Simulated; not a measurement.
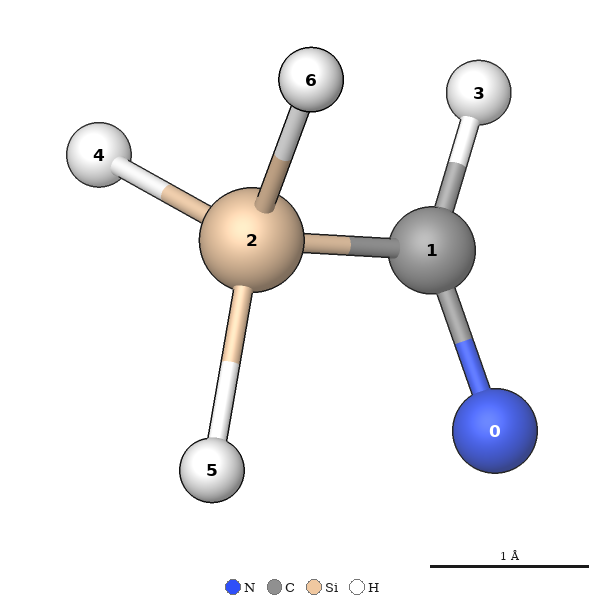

The structure as it stands in the input. Atoms are numbered from 0, in the order of the input.

Input file:

```yaml
crystal:
  periodic: [false, false, false]
  atoms:
    - {symbol: N, position_ang: [-0.790435, -0.905944, 1.125150]}
    - {symbol: C, position_ang: [-0.343154, -0.711318, 0.011889]}
    - {symbol: Si, position_ang: [0.241537, 0.492153, -0.021045]}
    - {symbol: H, position_ang: [-0.276377, -1.232656, -0.979760]}
    - {symbol: H, position_ang: [-0.574686, 1.190535, -1.140392]}
    - {symbol: H, position_ang: [0.050909, 1.058176, 1.419829]}
    - {symbol: H, position_ang: [1.692206, 0.109054, -0.415671]}
basis:
  gaussian: {orbitals: def2-SVP}
magnetization: {spin_polarized: true, initial_magnetization: 1}
hamiltonian: {xc: pbe, dispersion: d4}
relax: {f_tol: 0.03, max_steps: 250}
```

Command:

```sh
dft run in.yaml --threads 2 --pin off --events-out ev --progress --plain --max-ram 4352MiB
```

What the program printed (its end):

```
758 factors; their error is unknown
mean field -10455.70379477 eV, -384.2400273272 hartree, gradient 3.0e-5 eV, S^2 0.756433; 1 other end points of the search recorded, 0 dependent functions left out
the calculation of the forces begins
reference -10455.70382329 eV, -384.2400283754 hartree; 16, 15 occupied and 50, 51 virtual orbitals, 758 factors
Total energy: -10455.80978690 eV, -384.2439224661 hartree
Atom 0 at    -1.038214    -1.440550     1.104038 Å, force    -0.003098     0.019116     0.014318 eV/Å
Atom 1 at    -0.506714    -1.020373     0.054996 Å, force     0.019072    -0.026817    -0.023196 eV/Å
Atom 2 at     0.348339     0.705032    -0.037907 Å, force    -0.005850     0.011369     0.007648 eV/Å
Atom 3 at    -0.498732    -1.640238    -0.886872 Å, force    -0.005808     0.002926    -0.003820 eV/Å
Atom 4 at    -0.334525     1.515743    -1.104236 Å, force    -0.007930     0.002270     0.000750 eV/Å
Atom 5 at     0.243075     1.377249     1.296219 Å, force    -0.000036    -0.000341    -0.000816 eV/Å
Atom 6 at     1.786772     0.503137    -0.426237 Å, force     0.003651    -0.008523     0.005118 eV/Å
Dipole moment:     0.214674     0.196973    -0.377339 e Å
```

Cost: the run behind this (7 atoms in its input) took 10 s of wall time on 2 threads of AMD EPYC 7B13. The host was shared with other jobs. The program was a development build.
